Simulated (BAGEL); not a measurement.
# One shape, several levels: CH4BFOS (SMILES CSB(O)F)

Wanted: a comparison of 3 runs (B3LYP/6-31G*, PBE0/6-31G*, RI-MP2/6-31G*) of CH4BFOS. 

Program for the calculation: BAGEL 1.2.2.

1 further run of the same task is left out (set aside as unsound or not needed).

### 1 The structure to begin with

CH4BFOS: 9 atoms, total charge 0, spin state singlet. As SMILES, `CSB(O)F`. The shape is that of a PBE0-D4/def2-TZVP optimisation. This is one conformer, not always the lowest.

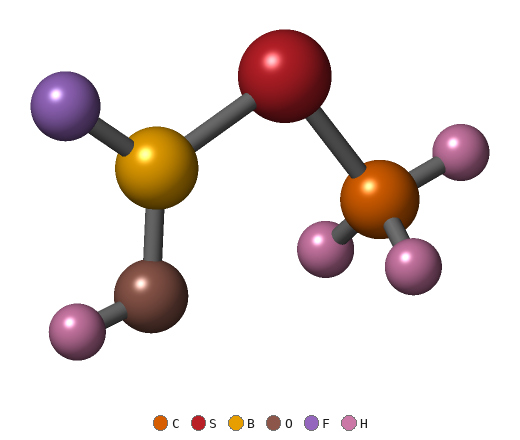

Viewed from a chosen angle; carbon orange, sulfur red, boron amber, oxygen brown, fluorine purple, hydrogen pink.

### 2 A single-point energy at B3LYP/6-31G(d) (density fitting with qzvpp-jkfit, spherical functions) (run 1)

Contents of dft.json:

```json
{ "bagel": [

{
  "title": "molecule",
  "basis": "6-31gs.json",
  "df_basis": "qzvpp-jkfit",
  "angstrom": "true",
  "geometry": [
    { "atom": "C", "xyz": [    1.160300,   -0.244100,    0.939700 ] },
    { "atom": "S", "xyz": [    1.023700,    0.764300,   -0.557200 ] },
    { "atom": "B", "xyz": [   -0.686600,    0.459700,   -1.024200 ] },
    { "atom": "O", "xyz": [   -1.494400,   -0.351900,   -0.301500 ] },
    { "atom": "F", "xyz": [   -1.151300,    1.063600,   -2.121800 ] },
    { "atom": "H", "xyz": [    2.181200,   -0.129700,    1.301700 ] },
    { "atom": "H", "xyz": [    0.464800,    0.101600,    1.701800 ] },
    { "atom": "H", "xyz": [    0.970200,   -1.292100,    0.716900 ] },
    { "atom": "H", "xyz": [   -2.379400,   -0.417800,   -0.672600 ] }
  ]
},
{ "title": "ks", "xc_func": "b3lyp" },
{ "title": "print", "file": "orbitals.molden", "orbitals": "true" }

]}
```

The basis set 6-31G* is read from a file made from the Basis Set Exchange's data (not shown).

Launch:

```
$ BAGEL_NUM_THREADS=1 BAGEL dft.json > dft.out
```

Output:

```text
* using 1 threads per process

  ===============================================================
  ===============================================================

  *** Geometry ***

  { "atom" : "C", "xyz" : [      2.192649,     -0.461282,      1.775776 ] },
  { "atom" : "S", "xyz" : [      1.934513,      1.444318,     -1.052955 ] },
  { "atom" : "B", "xyz" : [     -1.297486,      0.868707,     -1.935457 ] },
[... 5 lines of this table left out ...]
  { "atom" : "H", "xyz" : [     -4.496414,     -0.789528,     -1.271030 ] },

  Number of auxiliary basis functions:      504

  Since a DF basis is specified, we compute 2- and 3-index integrals:
    o Being stored without compression. Storage requirement is 0.027 GB

  Number of basis functions:       82
  Number of electrons      :       48

    * METHOD: MOLECULE                             0.42

  *** Kohn-Sham DFT ***

    * Removing 17415 points whose weight is below 1.00e-10
    * Grid points: 116739

  === Nuclear Repulsion ===
   216.8080572302

       - DIIS with orbital gradients will be used.

  === KS iteration (b3lyp / 6-31gs.json) ===
      0       -603.30328277          0.12437857           0.82
      1       -506.21544973          0.17911825           0.53
      2       -515.37932283          0.21159738           0.59
[... 17 lines of this table left out ...]
     20       -638.75123335          0.00000001           0.50
    * SCF iteration converged.

    * Permanent dipole moment:
           (    0.572675,     0.517684,    -0.431393) a.u.

    * METHOD: KS                                  12.52

    * METHOD: PRINT                                0.02

  ===============================================================
```

Run time: 13 s. Hardware: 1 thread of Intel Xeon Platinum 8259CL at 2.50GHz (Skylake/Cascade Lake), shared host; peak memory 0.47 GiB.

### 3 A single-point energy at PBE0/6-31G(d) (density fitting with qzvpp-jkfit, spherical functions) (run 2)

Contents of dft.json:

```json
{ "bagel" : [

{
  "title" : "molecule",
  "basis" : "6-31gs.json",
  "df_basis" : "qzvpp-jkfit",
  "angstrom" : true,
  "geometry" : [
    { "atom" : "C", "xyz" : [    1.160300,   -0.244100,    0.939700 ] },
    { "atom" : "S", "xyz" : [    1.023700,    0.764300,   -0.557200 ] },
    { "atom" : "B", "xyz" : [   -0.686600,    0.459700,   -1.024200 ] },
    { "atom" : "O", "xyz" : [   -1.494400,   -0.351900,   -0.301500 ] },
    { "atom" : "F", "xyz" : [   -1.151300,    1.063600,   -2.121800 ] },
    { "atom" : "H", "xyz" : [    2.181200,   -0.129700,    1.301700 ] },
    { "atom" : "H", "xyz" : [    0.464800,    0.101600,    1.701800 ] },
    { "atom" : "H", "xyz" : [    0.970200,   -1.292100,    0.716900 ] },
    { "atom" : "H", "xyz" : [   -2.379400,   -0.417800,   -0.672600 ] }
  ]
},
{ "title" : "ks", "xc_func" : "pbe0" },
{ "title" : "print", "file" : "orbitals.molden", "orbitals" : true }

]}
```

The basis set 6-31G* is read from a file made from the Basis Set Exchange's data (not shown).

Launch:

```
$ BAGEL_NUM_THREADS=1 BAGEL dft.json > dft.out
```

Output:

```text
* using 1 threads per process

  ===============================================================
  ===============================================================

  *** Geometry ***

  { "atom" : "C", "xyz" : [      2.192649,     -0.461282,      1.775776 ] },
  { "atom" : "S", "xyz" : [      1.934513,      1.444318,     -1.052955 ] },
  { "atom" : "B", "xyz" : [     -1.297486,      0.868707,     -1.935457 ] },
[... 5 lines of this table left out ...]
  { "atom" : "H", "xyz" : [     -4.496414,     -0.789528,     -1.271030 ] },

  Number of auxiliary basis functions:      504

  Since a DF basis is specified, we compute 2- and 3-index integrals:
    o Being stored without compression. Storage requirement is 0.027 GB

  Number of basis functions:       82
  Number of electrons      :       48

    * METHOD: MOLECULE                             0.44

  *** Kohn-Sham DFT ***

    * Removing 17415 points whose weight is below 1.00e-10
    * Grid points: 116739

  === Nuclear Repulsion ===
   216.8080572302

       - DIIS with orbital gradients will be used.

  === KS iteration (pbe0 / 6-31gs.json) ===
      0       -602.92344310          0.12406548           0.59
      1       -507.51293892          0.18172441           0.50
      2       -515.86184850          0.21428791           0.49
[... 17 lines of this table left out ...]
     20       -638.33699334          0.00000001           0.50
    * SCF iteration converged.

    * Permanent dipole moment:
           (    0.582712,     0.531536,    -0.445685) a.u.

    * METHOD: KS                                  11.66

    * METHOD: PRINT                                0.01

  ===============================================================
```

It took 13 s on 1 thread of Intel Xeon Platinum 8259CL at 2.50GHz (Skylake/Cascade Lake), shared host; peak memory 0.47 GiB.

### 4 A single-point energy at RI-MP2/6-31G(d) (density fitting with qzvpp-jkfit, spherical functions) (run 3)

Contents of input.json:

```json
{ "bagel" : [

{
  "title" : "molecule",
  "basis" : "6-31gs.json",
  "df_basis" : "qzvpp-jkfit",
  "angstrom" : "true",
  "geometry" : [
    { "atom" : "C", "xyz" : [    1.160300,   -0.244100,    0.939700 ] },
    { "atom" : "S", "xyz" : [    1.023700,    0.764300,   -0.557200 ] },
    { "atom" : "B", "xyz" : [   -0.686600,    0.459700,   -1.024200 ] },
    { "atom" : "O", "xyz" : [   -1.494400,   -0.351900,   -0.301500 ] },
    { "atom" : "F", "xyz" : [   -1.151300,    1.063600,   -2.121800 ] },
    { "atom" : "H", "xyz" : [    2.181200,   -0.129700,    1.301700 ] },
    { "atom" : "H", "xyz" : [    0.464800,    0.101600,    1.701800 ] },
    { "atom" : "H", "xyz" : [    0.970200,   -1.292100,    0.716900 ] },
    { "atom" : "H", "xyz" : [   -2.379400,   -0.417800,   -0.672600 ] }
  ]
},
{
  "title" : "hf"
},
{
  "title" : "mp2",
  "ncore" : 9
}

]}
```

The basis set 6-31G* is read from a file made from the Basis Set Exchange's data (not shown).

Launch:

```
$ BAGEL_NUM_THREADS=1 BAGEL input.json > input.out
```

Output:

```text
* using 1 threads per process

  ===============================================================
  ===============================================================

  *** Geometry ***

  { "atom" : "C", "xyz" : [      2.192649,     -0.461282,      1.775776 ] },
  { "atom" : "S", "xyz" : [      1.934513,      1.444318,     -1.052955 ] },
  { "atom" : "B", "xyz" : [     -1.297486,      0.868707,     -1.935457 ] },
[... 5 lines of this table left out ...]
  { "atom" : "H", "xyz" : [     -4.496414,     -0.789528,     -1.271030 ] },

[... 23 lines left out ...]
    * SCF iteration converged.
[... 1 line left out ...]
    * Permanent dipole moment:
[... 2 lines left out ...]
    * METHOD: HF                                   1.50

  *** RHF ***

  === Nuclear Repulsion ===
   216.8080572302

      * DIIS with orbital gradients will be used.

  === RHF iteration (6-31gs.json) ===
      0       -636.83440745          0.00000000           0.08
    * SCF iteration converged.

    * Permanent dipole moment:
           (    0.590487,     0.535895,    -0.447755) a.u.

  === DF-MP2 calculation ===

    * freezing 9 orbitals
    * 3-index integral transformation done
    * assembly done

      MP2 correlation energy:   -0.6705763762      0.06

      MP2 total energy:       -637.5049838239

    * METHOD: MP2                                  0.25

  ===============================================================
```

Run time: 2.4 s. Hardware: 1 thread of Intel Xeon Platinum 8259CL at 2.50GHz (Skylake/Cascade Lake), shared host; peak memory 0.12 GiB.

### 5 The series

| run | level | frozen core orbitals | energy (Eh) | dipole moment (D) | HOMO energy (eV) | LUMO energy (eV) | wall time |
| --- | --- | --- | --- | --- | --- | --- | --- |
| 1 | B3LYP/6-31G* (density fitting with qzvpp-jkfit, spherical functions) | – | -638.751233 | 2.25 | -6.76 | 1.09 | 13 s |
| 2 | PBE0/6-31G* (density fitting with qzvpp-jkfit, spherical functions) | – | -638.336993 | 2.30 | -7.05 | 1.32 | 13 s |
| 3 | RI-MP2/6-31G* (density fitting with qzvpp-jkfit, spherical functions) | 9 | -637.504984 | – | – | – | 2.4 s |

### 6 What came out

```
                                          quantity          value
                               run 3: total energy  -637.50498 Eh
run 3: correlation energy (9 core orbitals frozen)     -670.6 mEh
```

What this shows: Totals of different functionals can't be ranked against each other. All runs together took 28 s, the longest 13 s.
